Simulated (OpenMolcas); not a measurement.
Re⁶⁺ complex: multiconfigurational calculation

Re⁶⁺ with 6 ligands (NCH; octahedron, 1.83 Å), with no charges around it. Computed at this level: state-averaged SS-CASPT2, IPEA shift 0.25, imaginary shift 0.1 hartree, closed shells 5s 5p of the metal and the valence shells of the ligands correlated, active space 1 electron in the shell 5d, basis ANO-RCC-VTZP on the metal and ANO-RCC-VDZP on the ligands, DKH2 scalar Hamiltonian, spin-orbit coupling by RASSI with atomic mean-field integrals (OpenMolcas).

### The input
```
&GATEWAY
Coord
19

Re 0.0 0.0 0.0
N 1.830000 0.000000 0.000000
C 2.980000 0.000000 0.000000
H 4.050000 0.000000 0.000000
N 0.000000 1.830000 0.000000
C 0.000000 2.980000 0.000000
H 0.000000 4.050000 0.000000
N -1.830000 0.000000 0.000000
C -2.980000 0.000000 0.000000
H -4.050000 0.000000 0.000000
N 0.000000 -1.830000 0.000000
C 0.000000 -2.980000 0.000000
H 0.000000 -4.050000 0.000000
N 0.000000 0.000000 1.830000
C 0.000000 0.000000 2.980000
H 0.000000 0.000000 4.050000
N 0.000000 0.000000 -1.830000
C 0.000000 0.000000 -2.980000
H 0.000000 0.000000 -4.050000
Basis=Re.ANO-RCC-VTZP,C.ANO-RCC-VDZP,H.ANO-RCC-VDZP,N.ANO-RCC-VDZP
Group=XYZ
NoMove
AngMom=0.0 0.0 0.0
AMFI
RICD
&SEWARD
&RASSCF
FileOrb=start.orb
Symmetry=1
Spin=2
nActEl=1 0 0
Inactive=36 40
Ras2=5 0
CIRoot=5 5 1
SDav=5
CIMx=300
Iter=150 100
PrWF=0.3
OrbListing=Nothing
MaxOrb=0
LevShft=1.0
>>> COPY $Project.JobIph JOB001
&RASSI
NrOfJobIphs=1 5
1 2 3 4 5
IphNames
JOB001
EJob
SpinOrbit
DIPRint=1.0
SOCoupling=1000.0
Subsets=2
Property=9
'ANGMOM' 1 'ANGMOM' 2 'ANGMOM' 3 'MLTPL  1' 1 'MLTPL  1' 2 'MLTPL  1' 3
'AMFI' 1 'AMFI' 2 'AMFI' 3
SOProperty=3
'ANGMOM' 1 'ANGMOM' 2 'ANGMOM' 3
>>> COPY JOB001 $Project.JobIph
&CASPT2
Multistate=5 1 2 3 4 5
NoMult
Frozen=20 22
IPEA=0.25
Imaginary=0.1
MaxIter=60
WThr=0.0 0.3 0.05
PrWF=0.5
NoMix
```

The file start.orb holds starting orbitals from an earlier step. A driver script formed the levels outside the program, from RASSI's spin-orbit matrix and the CASPT2 energies (for multi-state variants, the effective Hamiltonian), averaged over the components of each term or state. The log and the time are those of the CASPT2 step.

Hardware: 1 thread of Arm Neoverse V1, 24 GiB of memory available, shared host.

Run as:
```bash
OMP_NUM_THREADS=1 MOLCAS_MEM=2457 MOLCAS_PROJECT=a pymolcas a.inp > a.log  # once for each step of the input, in one work folder
```

### The program's output (extracts)
```
--- CASPT2 ---
Orbital specifications:
      -----------------------

      Symmetry species                           1   2
                                                ag  au
      Frozen orbitals                           20  22
      Inactive orbitals                         16  18
      Active orbitals                            5   0
      Secondary orbitals                       109 112
      Deleted orbitals                           0   0
      Number of basis functions                150 152
Type of calculation                        SS-CASPT2
      Fock operator                              state-specific
      IPEA shift                                 0.25
      Real shift                                 0.00
      Imaginary shift                            0.10
      The input orbitals will be transformed to quasi-canonical
Reference energy:      -17230.5441183040
      E2 (Non-variational):      -2.2040649900
      Shift correction:          -0.0033734461
      E2 (Variational):          -2.2074384361
      Total energy:          -17232.7515567401
      Residual norm:              0.0000004568
      Reference weight:           0.57048
      Contributions to the CASPT2 correlation energy
      Active & Virtual Only:         -0.0000000052
      One Inactive Excited:          -0.0971923211
      Two Inactive Excited:          -2.1068726637
Reference energy:      -17230.5441183038
      E2 (Non-variational):      -2.2040841310
      Shift correction:          -0.0033741086
      E2 (Variational):          -2.2074582396
      Total energy:          -17232.7515765434
      Residual norm:              0.0000004578
      Reference weight:           0.57047
      Contributions to the CASPT2 correlation energy
      Active & Virtual Only:         -0.0000000052
      One Inactive Excited:          -0.0971918851
      Two Inactive Excited:          -2.1068922407
::    CASPT2 Root  1     Total energy: -17232.75155674
::    CASPT2 Root  2     Total energy: -17232.75157654
::    CASPT2 Root  3     Total energy: -17232.75157824
::    CASPT2 Root  4     Total energy: -17232.44315122
::    CASPT2 Root  5     Total energy: -17232.44312529
```

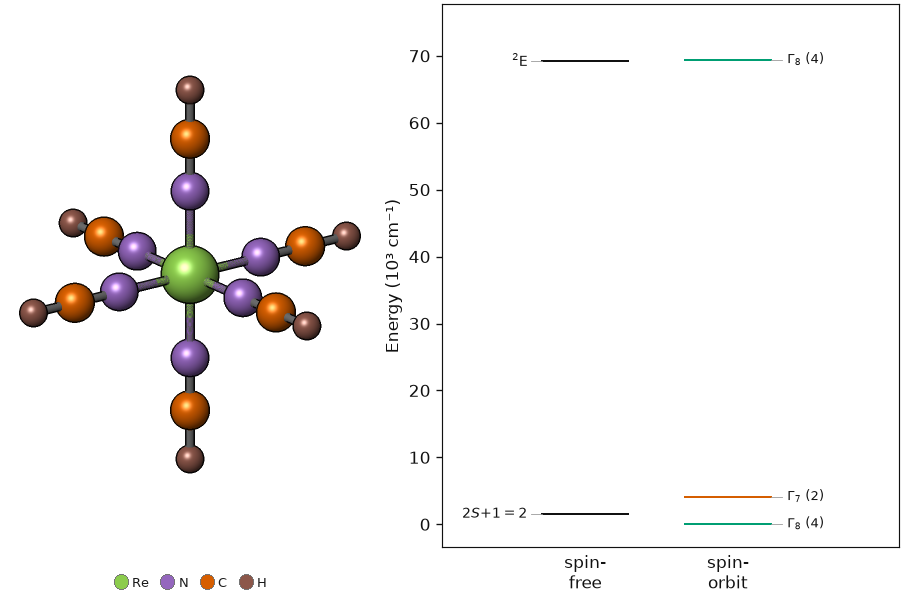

Figure 1. Re⁶⁺ (5d) with 6 ligands, HCN (bound by N), at 1.83 Å (arrangement: octahedron, Oh), and its levels. Labels give the representation in O, Td, D4 or D3 as the site allows (double group for half-integer spin) where it could be assigned and, in brackets, the degeneracy; spin-free states, where drawn, share the zero of the spin-orbit levels. The ground level is Γ₈, 4-fold degenerate, 100 % from states of spin multiplicity 2. The next level lies at 4,070 cm⁻¹ (Γ₇).

### Results in brief

| quantity | value |
| --- | --- |
| outcome | converged |
| energy of the lowest spin-free term | −17232.75157 hartree |
| energy of the lowest spin-orbit level | −17232.75834 hartree |
| CASPT2 correlation energy | −2.2075 hartree |
| largest spread among components of a term | 5.7 cm⁻¹ |
| lowest reference weight | 0.568 |
| wall time | 2.7 min |
| peak memory | 0.65 GiB |

### Remarks

Limits: covalent bonds, ligand orbitals missing from the active space; distances are set from ionic radii, not optimised.
